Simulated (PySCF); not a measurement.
C4H12NSi (doublet)

```xyz
18

C    -0.5427   -0.4826    1.4336
C    -0.5929    0.0157    0.0426
C    -1.8835   -0.4331   -0.6521
N    -0.6229    1.4971    0.0788
C     0.6208   -0.4067   -0.7959
Si    2.3583   -0.0145   -0.1272
H    -1.4523   -0.5771    1.9984
H     0.3823   -0.4676    1.9782
H    -2.7532   -0.1305   -0.0721
H    -1.8987   -1.5149   -0.7554
H    -1.9502    0.0216   -1.6369
H     0.2015    1.8557    0.5476
H    -1.4406    1.8178    0.5870
H     0.5140    0.0692   -1.7730
H     0.5549   -1.4838   -0.9628
H     3.3133   -0.2824   -1.2043
H     2.4856    1.3878    0.2850
H     2.6973   -0.8654    1.0169
```

Geometry: GFN2-xTB.

Level of theory: UKS B3LYP, pcH-1 on C H N Si, non-relativistic, mean-field spin-orbit, GIAO (PySCF).

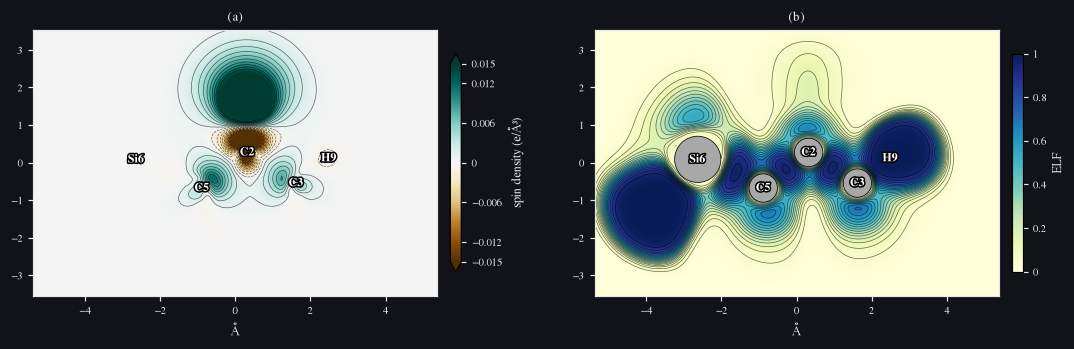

Figure 1. (a) spin density; (b) ELF on the plane of atoms C2, C5 and Si6. Grey discs cover the atomic cores in the ELF map.

Q: What does the map show?

A: Atoms in the plane: C, Si and H.
C–Si (1.90 Å): the ELF peaks at about 0.95 between the atoms (a covalent bond).
C–C (1.53 Å): the ELF peaks at about 0.95 between the atoms (localised, covalent bonding).
C–H (1.09 Å): the ELF climbs to about 1 towards the hydrogen, as it does in any bond to H (a covalent bond by its length).
The unpaired spin (1 electron) lies mostly on C1 (about 0.7) and N4 (about 0.1), in electrons by Hirshfeld's partition.

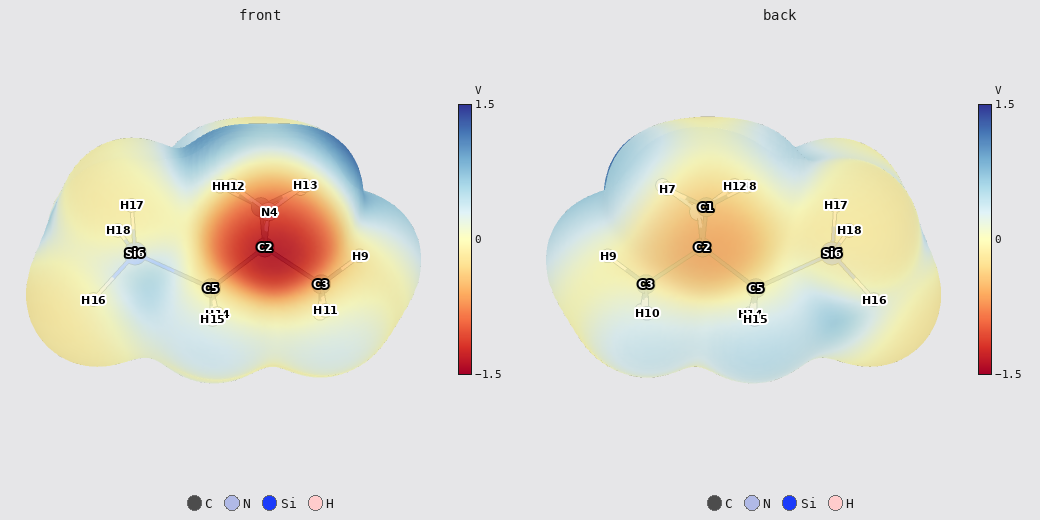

Figure 2. The molecular electrostatic potential painted on the density surface at 0.001 e/bohr³, seen from the front and from behind; the colour scale runs from red (negative) to blue (positive).

Q: Where is the surface potential most negative and most positive?

A: The most negative region (about −1.3 V) lies over N4, the most positive (about +1.1 V) over H13. N4 is a likely acceptor of a hydrogen bond.

The PySCF run behind this (18 atoms in its input) needed 39 s (wall time) on one thread of AMD EPYC 9R45, with a peak memory of 1 GiB. The host was shared with other jobs.
